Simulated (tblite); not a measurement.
# Run report: C6H12Si, geometry relaxation

The run: geometry relaxation of C6H12Si. Method and program: GFN2-xTB geometry optimisation, gas phase (tblite 0.8.0).

It belongs to a series of runs on one base structure; here: H on Si replaced by vinyl.

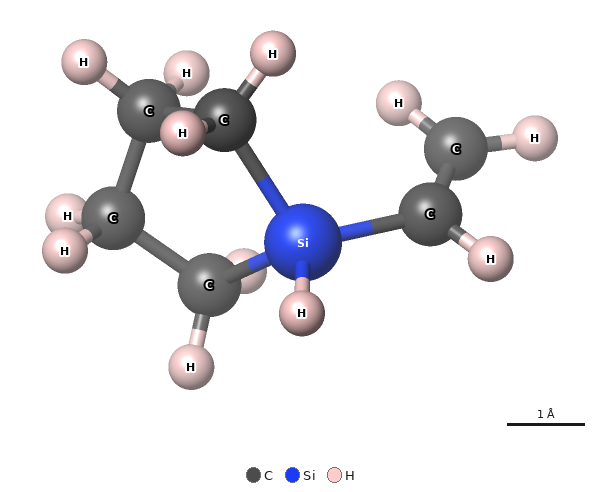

The structure as given in the input (ball-and-stick view, seen at a tilt).

## Input file
```
{"job": {"kind": "relax", "xc": "GFN2-xTB", "basis": "xTB"}, "charge": 0, "multiplicity": 1}
C      2.694900    -0.129800    -0.597300
C      2.177600    -0.228800     0.630000
Si     0.427300    -0.111200     1.115000
C     -0.469300     1.418100     0.325800
C     -1.311500     0.831700    -0.813500
C     -1.871900    -0.528100    -0.374800
C     -0.694800    -1.362500     0.174000
H      3.762400    -0.213300    -0.760400
H      2.070700     0.048100    -1.469300
H      2.848000    -0.412700     1.479900
H      0.199500    -0.159100     2.576800
H      0.235800     2.162000    -0.017500
H     -1.124700     1.859300     1.102700
H     -2.113300     1.521000    -1.095500
H     -0.685900     0.705400    -1.709200
H     -2.622500    -0.373400     0.424400
H     -2.358100    -1.044100    -1.197400
H     -0.128100    -1.813700    -0.646700
H     -1.046000    -2.159500     0.845400
```

The first line tells a small driver script what to run in tblite; the rest is the geometry in Å.

Run on 1 CPU thread, shared host.

Launch command:
```bash
OMP_NUM_THREADS=1 python <driver script> task.json out
```

## What the program printed
```
step      E/eV     max force
  0    -561.58785    2.167
  1    -561.67113    0.755
  2    -561.68654    0.596
  3    -561.69827    0.312
  4    -561.70678    0.202
  5    -561.71066    0.224
  6    -561.71516    0.172
  7    -561.71832    0.151
  8    -561.72048    0.121
  9    -561.72138    0.060
 10    -561.72179    0.050
 11    -561.72206    0.038
 12    -561.72231    0.045
 13    -561.72254    0.040
 14    -561.72275    0.042
 15    -561.72294    0.038
 16    -561.72313    0.039
 17    -561.72330    0.032
 18    -561.72341    0.023
 19    -561.72347    0.019
 20    -561.72351    0.013
 21    -561.72355    0.014
 22    -561.72360    0.017
 23    -561.72365    0.023
 24    -561.72370    0.021
 25    -561.72374    0.015
 26    -561.72378    0.017
 27    -561.72382    0.017
 28    -561.72387    0.020
 29    -561.72390    0.017
 30    -561.72394    0.016
 31    -561.72398    0.018
 32    -561.72401    0.015
 33    -561.72403    0.010
 34    -561.72404    0.010
```

## Trajectory as extended XYZ (Å, eV, eV/Å), 11 of the 35 frames kept, from step=0 to step=34
```
19
Properties=species:S:1:pos:R:3:forces:R:3 step=0 energy=-561.58785
C     2.6949   -0.1298   -0.5973   -0.1880  -0.0070   0.4970
C     2.1776   -0.2288    0.6300    1.7870  -0.1920  -0.2890
Si    0.4273   -0.1112    1.1150   -2.1340   0.3610  -0.0980
C    -0.4693    1.4181    0.3258   -0.1360  -0.6610   0.7020
C    -1.3115    0.8317   -0.8135    0.0060   0.1040  -0.0690
C    -1.8719   -0.5281   -0.3748    0.3500   0.1130   0.4860
C    -0.6948   -1.3625    0.1740   -0.0640   0.1440   0.3710
H     3.7624   -0.2133   -0.7604   -0.1680   0.0130  -0.1230
H     2.0707    0.0481   -1.4693    0.2130  -0.0520   0.2660
H     2.8480   -0.4127    1.4799    0.0030   0.0860  -0.4930
H     0.1995   -0.1591    2.5768    0.1440  -0.0180  -0.1480
H     0.2358    2.1620   -0.0175   -0.1010   0.2660  -0.0980
H    -1.1247    1.8593    1.1027    0.3030  -0.0370  -0.5510
H    -2.1133    1.5210   -1.0955   -0.0450  -0.0760   0.0560
H    -0.6859    0.7054   -1.7092   -0.0620  -0.0940   0.2500
H    -2.6225   -0.3734    0.4244    0.3680  -0.0490  -0.3210
H    -2.3581   -1.0441   -1.1974   -0.0930  -0.0130  -0.1270
H    -0.1281   -1.8137   -0.6467   -0.2290  -0.0290   0.1220
H    -1.0460   -2.1595    0.8454    0.0460   0.1410  -0.4320
19
Properties=species:S:1:pos:R:3:forces:R:3 step=3 energy=-561.69827
C     2.6993   -0.1295   -0.5907   -0.1100  -0.0130   0.2920
C     2.1984   -0.2332    0.6339   -0.0580  -0.0040  -0.0200
Si    0.3812   -0.1025    1.1096    0.1930  -0.0520   0.0560
C    -0.4697    1.4045    0.3380   -0.0710   0.0590  -0.1140
C    -1.3117    0.8335   -0.8100   -0.0060  -0.0180   0.0190
C    -1.8612   -0.5270   -0.3690    0.0030   0.0280  -0.0520
C    -0.6982   -1.3583    0.1820   -0.0570   0.0180  -0.0370
H     3.7576   -0.2127   -0.7690    0.0950  -0.0060  -0.1250
H     2.0785    0.0460   -1.4569    0.0330  -0.0080   0.0920
H     2.8615   -0.4117    1.4689    0.1950   0.0010  -0.0820
H     0.2052   -0.1599    2.5717    0.0520  -0.0080  -0.0460
H     0.2241    2.1657   -0.0170   -0.1220   0.0310   0.0020
H    -1.1178    1.8624    1.0836   -0.0630   0.1300  -0.0890
H    -2.1161    1.5179   -1.0924   -0.0340  -0.0490   0.0630
H    -0.6868    0.7006   -1.6986    0.0270  -0.0550   0.1080
H    -2.6089   -0.3742    0.4149    0.0890   0.0170  -0.0060
H    -2.3581   -1.0408   -1.1967    0.0280   0.0490   0.0020
H    -0.1398   -1.8133   -0.6386   -0.0840  -0.0110   0.0410
H    -1.0472   -2.1582    0.8288   -0.1100  -0.1100  -0.1040
19
Properties=species:S:1:pos:R:3:forces:R:3 step=7 energy=-561.71832
C     2.7025   -0.1304   -0.5725    0.0310  -0.0030  -0.0880
C     2.2052   -0.2378    0.6494    0.1050   0.0060  -0.0300
Si    0.3879   -0.1042    1.1116   -0.0650   0.0320  -0.0440
C    -0.4779    1.4076    0.3348    0.0330   0.0420   0.0650
C    -1.3141    0.8318   -0.8085    0.0260  -0.0010   0.0210
C    -1.8597   -0.5239   -0.3719   -0.0150  -0.0460   0.0410
C    -0.7052   -1.3588    0.1835    0.0220  -0.0550  -0.0190
H     3.7584   -0.2130   -0.7847    0.0100  -0.0060   0.0430
H     2.0822    0.0445   -1.4357   -0.0880   0.0150   0.0030
H     2.8981   -0.4122    1.4575    0.0810  -0.0270   0.1240
H     0.2163   -0.1619    2.5682    0.0260  -0.0060   0.0550
H     0.2044    2.1764   -0.0222   -0.0090   0.0060  -0.0440
H    -1.1304    1.8853    1.0649   -0.0450   0.0020   0.0050
H    -2.1244    1.5093   -1.0833   -0.0160  -0.0040  -0.0470
H    -0.6791    0.6903   -1.6839    0.0180   0.0080  -0.0520
H    -2.5964   -0.3697    0.4167   -0.0640   0.0170   0.0430
H    -2.3556   -1.0330   -1.2007   -0.0220   0.0060  -0.0110
H    -0.1528   -1.8168   -0.6364    0.0240  -0.0030  -0.0470
H    -1.0693   -2.1742    0.8058   -0.0520   0.0150  -0.0190
19
Properties=species:S:1:pos:R:3:forces:R:3 step=10 energy=-561.72179
C     2.7049   -0.1310   -0.5739   -0.0020  -0.0040   0.0230
C     2.2160   -0.2383    0.6525   -0.0060   0.0070   0.0140
Si    0.3896   -0.1034    1.1103    0.0160  -0.0050   0.0020
C    -0.4790    1.4119    0.3377   -0.0050  -0.0110  -0.0140
C    -1.3131    0.8310   -0.8075   -0.0010  -0.0050   0.0070
C    -1.8615   -0.5254   -0.3694    0.0070   0.0150   0.0010
C    -0.7053   -1.3629    0.1818    0.0000   0.0180  -0.0120
H     3.7603   -0.2136   -0.7849    0.0160  -0.0020  -0.0130
H     2.0747    0.0456   -1.4309   -0.0290   0.0030   0.0230
H     2.9111   -0.4142    1.4635   -0.0040  -0.0020   0.0070
H     0.2213   -0.1628    2.5713    0.0250  -0.0030  -0.0150
H     0.2003    2.1804   -0.0277   -0.0130  -0.0050  -0.0010
H    -1.1380    1.8911    1.0624    0.0080  -0.0210   0.0000
H    -2.1264    1.5061   -1.0855    0.0280  -0.0180  -0.0370
H    -0.6763    0.6890   -1.6844   -0.0220   0.0110   0.0130
H    -2.5993   -0.3675    0.4209   -0.0010  -0.0130  -0.0190
H    -2.3572   -1.0306   -1.2023   -0.0190   0.0140   0.0380
H    -0.1528   -1.8183   -0.6411   -0.0060   0.0070  -0.0070
H    -1.0791   -2.1775    0.7998    0.0090   0.0140  -0.0100
19
Properties=species:S:1:pos:R:3:forces:R:3 step=14 energy=-561.72275
C     2.7058   -0.1316   -0.5713    0.0000   0.0050   0.0030
C     2.2193   -0.2374    0.6561    0.0040  -0.0060   0.0050
Si    0.3924   -0.1037    1.1092   -0.0060   0.0050  -0.0110
C    -0.4796    1.4108    0.3369    0.0040   0.0000   0.0010
C    -1.3130    0.8302   -0.8071   -0.0040   0.0060  -0.0210
C    -1.8615   -0.5237   -0.3682   -0.0150  -0.0080  -0.0010
C    -0.7046   -1.3610    0.1797    0.0020  -0.0010   0.0010
H     3.7612   -0.2141   -0.7874   -0.0250   0.0010  -0.0080
H     2.0679    0.0463   -1.4231    0.0080  -0.0010   0.0190
H     2.9139   -0.4152    1.4670   -0.0010   0.0010   0.0100
H     0.2283   -0.1639    2.5697    0.0130  -0.0030   0.0020
H     0.1968    2.1809   -0.0296    0.0020   0.0040   0.0030
H    -1.1387    1.8880    1.0623    0.0030  -0.0150   0.0100
H    -2.1233    1.5032   -1.0935   -0.0210   0.0240  -0.0020
H    -0.6779    0.6895   -1.6835    0.0290  -0.0240  -0.0180
H    -2.6007   -0.3686    0.4202    0.0040   0.0140   0.0280
H    -2.3623   -1.0281   -1.1968   -0.0110  -0.0130  -0.0190
H    -0.1541   -1.8169   -0.6444   -0.0030   0.0120  -0.0080
H    -1.0796   -2.1755    0.7963    0.0160  -0.0010   0.0060
19
Properties=species:S:1:pos:R:3:forces:R:3 step=17 energy=-561.72330
C     2.7059   -0.1312   -0.5678   -0.0090   0.0000   0.0040
C     2.2216   -0.2377    0.6598   -0.0050  -0.0040   0.0010
Si    0.3945   -0.1034    1.1074   -0.0250   0.0050  -0.0030
C    -0.4800    1.4099    0.3354   -0.0050   0.0070  -0.0140
C    -1.3138    0.8303   -0.8103    0.0020  -0.0040   0.0010
C    -1.8638   -0.5230   -0.3679   -0.0030   0.0000  -0.0050
C    -0.7042   -1.3593    0.1780   -0.0150  -0.0040  -0.0120
H     3.7586   -0.2143   -0.7906    0.0190  -0.0010   0.0000
H     2.0641    0.0467   -1.4150   -0.0160   0.0080  -0.0270
H     2.9151   -0.4156    1.4705    0.0160  -0.0040   0.0260
H     0.2353   -0.1652    2.5683    0.0020  -0.0010   0.0030
H     0.1947    2.1820   -0.0302   -0.0020   0.0020   0.0070
H    -1.1386    1.8834    1.0639    0.0000  -0.0090  -0.0040
H    -2.1235    1.5046   -1.0994    0.0120   0.0020   0.0090
H    -0.6751    0.6862   -1.6850   -0.0040  -0.0160   0.0050
H    -2.6004   -0.3673    0.4237    0.0180   0.0180   0.0050
H    -2.3675   -1.0284   -1.1953    0.0030  -0.0040   0.0040
H    -0.1556   -1.8140   -0.6480   -0.0010   0.0100  -0.0050
H    -1.0770   -2.1744    0.7950    0.0140  -0.0050   0.0050
19
Properties=species:S:1:pos:R:3:forces:R:3 step=20 energy=-561.72351
C     2.7052   -0.1310   -0.5668   -0.0020  -0.0020  -0.0040
C     2.2221   -0.2383    0.6616    0.0010  -0.0010   0.0000
Si    0.3934   -0.1030    1.1065    0.0110  -0.0050   0.0030
C    -0.4805    1.4098    0.3338    0.0020  -0.0040   0.0040
C    -1.3139    0.8299   -0.8117    0.0040  -0.0040   0.0030
C    -1.8649   -0.5227   -0.3681    0.0040   0.0020   0.0040
C    -0.7052   -1.3589    0.1766    0.0050   0.0000   0.0020
H     3.7584   -0.2144   -0.7915   -0.0080   0.0020   0.0070
H     2.0619    0.0474   -1.4140    0.0050   0.0010   0.0020
H     2.9160   -0.4159    1.4735   -0.0090   0.0010  -0.0080
H     0.2379   -0.1657    2.5680   -0.0060   0.0010  -0.0010
H     0.1941    2.1828   -0.0297   -0.0020   0.0050   0.0010
H    -1.1387    1.8807    1.0641   -0.0100   0.0010  -0.0080
H    -2.1225    1.5055   -1.1008    0.0110  -0.0030   0.0000
H    -0.6744    0.6833   -1.6853   -0.0070  -0.0070   0.0010
H    -2.5987   -0.3650    0.4256    0.0050   0.0120  -0.0010
H    -2.3694   -1.0290   -1.1944   -0.0040   0.0020   0.0080
H    -0.1562   -1.8118   -0.6500   -0.0010   0.0040  -0.0070
H    -1.0745   -2.1745    0.7951    0.0030  -0.0050  -0.0050
19
Properties=species:S:1:pos:R:3:forces:R:3 step=24 energy=-561.72370
C     2.7040   -0.1312   -0.5662    0.0040   0.0040   0.0020
C     2.2224   -0.2389    0.6626   -0.0080   0.0020  -0.0070
Si    0.3943   -0.1037    1.1064   -0.0110   0.0060   0.0020
C    -0.4801    1.4090    0.3335    0.0020   0.0020   0.0020
C    -1.3124    0.8284   -0.8122    0.0060   0.0030  -0.0060
C    -1.8649   -0.5220   -0.3667    0.0000  -0.0010   0.0090
C    -0.7045   -1.3587    0.1756    0.0040  -0.0020   0.0000
H     3.7568   -0.2138   -0.7907    0.0080   0.0000  -0.0020
H     2.0606    0.0486   -1.4128    0.0010  -0.0010   0.0000
H     2.9156   -0.4164    1.4746    0.0030  -0.0030  -0.0050
H     0.2384   -0.1660    2.5677   -0.0080   0.0000   0.0040
H     0.1923    2.1846   -0.0289    0.0000  -0.0050   0.0020
H    -1.1418    1.8785    1.0617    0.0000  -0.0020   0.0000
H    -2.1188    1.5054   -1.1022   -0.0070   0.0020  -0.0050
H    -0.6749    0.6782   -1.6859    0.0180   0.0010  -0.0110
H    -2.5959   -0.3592    0.4279   -0.0070  -0.0050   0.0150
H    -2.3725   -1.0287   -1.1909   -0.0040   0.0030   0.0090
H    -0.1571   -1.8087   -0.6538    0.0030   0.0010   0.0000
H    -1.0714   -2.1763    0.7929   -0.0010  -0.0030  -0.0080
19
Properties=species:S:1:pos:R:3:forces:R:3 step=27 energy=-561.72382
C     2.7038   -0.1308   -0.5660    0.0010   0.0030  -0.0010
C     2.2214   -0.2391    0.6623    0.0040   0.0010   0.0040
Si    0.3938   -0.1036    1.1069   -0.0020  -0.0020   0.0030
C    -0.4798    1.4087    0.3333   -0.0110   0.0020  -0.0130
C    -1.3106    0.8277   -0.8135   -0.0060  -0.0030  -0.0020
C    -1.8649   -0.5214   -0.3644   -0.0030   0.0080  -0.0040
C    -0.7034   -1.3587    0.1750   -0.0120   0.0030  -0.0040
H     3.7567   -0.2134   -0.7901    0.0060   0.0000  -0.0020
H     2.0603    0.0492   -1.4122    0.0000   0.0010  -0.0080
H     2.9149   -0.4170    1.4739    0.0010  -0.0030  -0.0010
H     0.2369   -0.1662    2.5680   -0.0080   0.0000   0.0030
H     0.1916    2.1852   -0.0280    0.0080   0.0010   0.0010
H    -1.1440    1.8767    1.0602    0.0030   0.0010   0.0020
H    -2.1170    1.5055   -1.1040    0.0080  -0.0090  -0.0080
H    -0.6728    0.6751   -1.6876    0.0010   0.0060   0.0160
H    -2.5948   -0.3561    0.4316    0.0130  -0.0080   0.0030
H    -2.3752   -1.0281   -1.1869   -0.0040   0.0010   0.0090
H    -0.1571   -1.8063   -0.6563    0.0040   0.0040   0.0030
H    -1.0694   -2.1781    0.7903   -0.0020  -0.0060  -0.0020
19
Properties=species:S:1:pos:R:3:forces:R:3 step=31 energy=-561.72398
C     2.7038   -0.1297   -0.5659   -0.0020  -0.0020   0.0000
C     2.2209   -0.2390    0.6623   -0.0010   0.0000  -0.0040
Si    0.3927   -0.1036    1.1077    0.0030   0.0000  -0.0040
C    -0.4806    1.4087    0.3318    0.0100  -0.0010   0.0150
C    -1.3094    0.8265   -0.8150    0.0000   0.0030   0.0070
C    -1.8654   -0.5200   -0.3620    0.0000  -0.0120   0.0000
C    -0.7038   -1.3585    0.1739    0.0090  -0.0030   0.0030
H     3.7571   -0.2127   -0.7897   -0.0070   0.0010   0.0010
H     2.0605    0.0502   -1.4127    0.0060   0.0030   0.0000
H     2.9148   -0.4186    1.4732   -0.0010   0.0000   0.0040
H     0.2332   -0.1664    2.5690   -0.0040   0.0010  -0.0060
H     0.1917    2.1860   -0.0268   -0.0020  -0.0050  -0.0020
H    -1.1465    1.8750    1.0583    0.0030   0.0060   0.0020
H    -2.1139    1.5040   -1.1089   -0.0090   0.0040  -0.0120
H    -0.6693    0.6719   -1.6866    0.0020  -0.0050   0.0020
H    -2.5906   -0.3534    0.4376    0.0030   0.0040   0.0050
H    -2.3805   -1.0273   -1.1804   -0.0100  -0.0050  -0.0090
H    -0.1565   -1.8022   -0.6590    0.0020   0.0040  -0.0010
H    -1.0679   -2.1816    0.7857   -0.0040   0.0040  -0.0010
19
Properties=species:S:1:pos:R:3:forces:R:3 step=34 energy=-561.72404
C     2.7036   -0.1294   -0.5660    0.0000  -0.0010   0.0010
C     2.2207   -0.2389    0.6622   -0.0030  -0.0020   0.0010
Si    0.3927   -0.1038    1.1077   -0.0030   0.0000  -0.0010
C    -0.4805    1.4086    0.3323   -0.0050   0.0000   0.0000
C    -1.3092    0.8262   -0.8150    0.0010  -0.0020  -0.0010
C    -1.8657   -0.5202   -0.3613    0.0000   0.0020   0.0020
C    -0.7034   -1.3586    0.1736    0.0010  -0.0010  -0.0040
H     3.7567   -0.2123   -0.7895    0.0030   0.0000   0.0000
H     2.0613    0.0510   -1.4133   -0.0010   0.0040   0.0000
H     2.9144   -0.4193    1.4732   -0.0010   0.0010   0.0000
H     0.2311   -0.1664    2.5687   -0.0010   0.0000  -0.0040
H     0.1919    2.1858   -0.0265   -0.0030  -0.0040  -0.0020
H    -1.1469    1.8750    1.0581    0.0050   0.0070   0.0050
H    -2.1131    1.5035   -1.1122    0.0020  -0.0020   0.0030
H    -0.6678    0.6702   -1.6854    0.0020  -0.0050   0.0010
H    -2.5882   -0.3521    0.4405   -0.0030   0.0010   0.0000
H    -2.3838   -1.0275   -1.1784    0.0020   0.0020   0.0030
H    -0.1559   -1.8000   -0.6602    0.0030  -0.0030  -0.0030
H    -1.0676   -2.1825    0.7840    0.0010   0.0030   0.0000
```

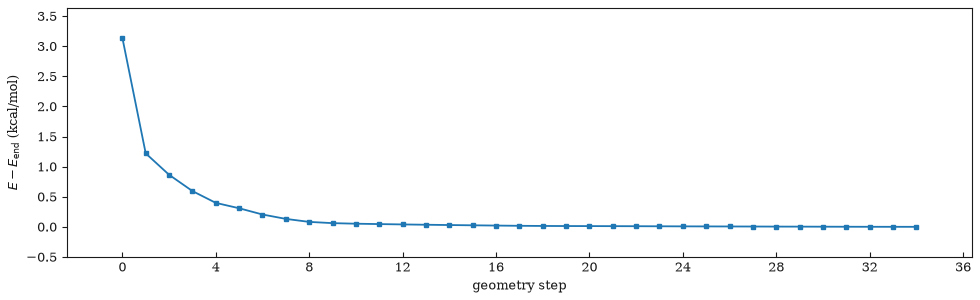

Progress of the relaxation, step by step (steps are counted from 0).

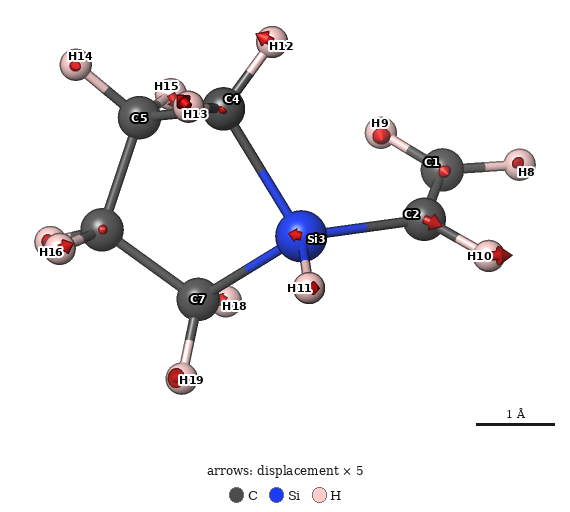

The starting structure with the displacements as red arrows, magnified 5 times (ball-and-stick view, seen at a tilt). The two geometries are laid on each other by the best rigid fit. Over 34 geometry steps the energy falls by 3.14 kcal/mol. The largest force component goes from 2.1 to 0.007 eV/Å. The largest move after the best rigid fit is that of H19, 0.069 Å. Largest moves by element: H 0.069 Å, C 0.055 Å, Si 0.036 Å. Among the contacts that change: C2–Si3 1.820 → 1.886 Å, Si3–C4 1.940 → 1.911 Å, C4–H13 1.108 → 1.090 Å, Si3–C7 1.926 → 1.910 Å. Among the angles that change: C2–Si3–H11 114.1° → 109.8°, Si3–C2–H10 113.1° → 117.1°, Si3–C7–H19 111.0° → 114.5°. (Atoms are counted from 1 in the order of the input.)

## Results in brief

| quantity | value |
| --- | --- |
| outcome | converged |
| total energy | −561.7240 eV |
| peak memory | 0.18 GiB |

Timing: the GFN2-xTB geometry optimisation behind this (19 atoms in its input) took 0.18 s of wall time on one thread of Arm Neoverse V2. The machine was shared with other jobs.
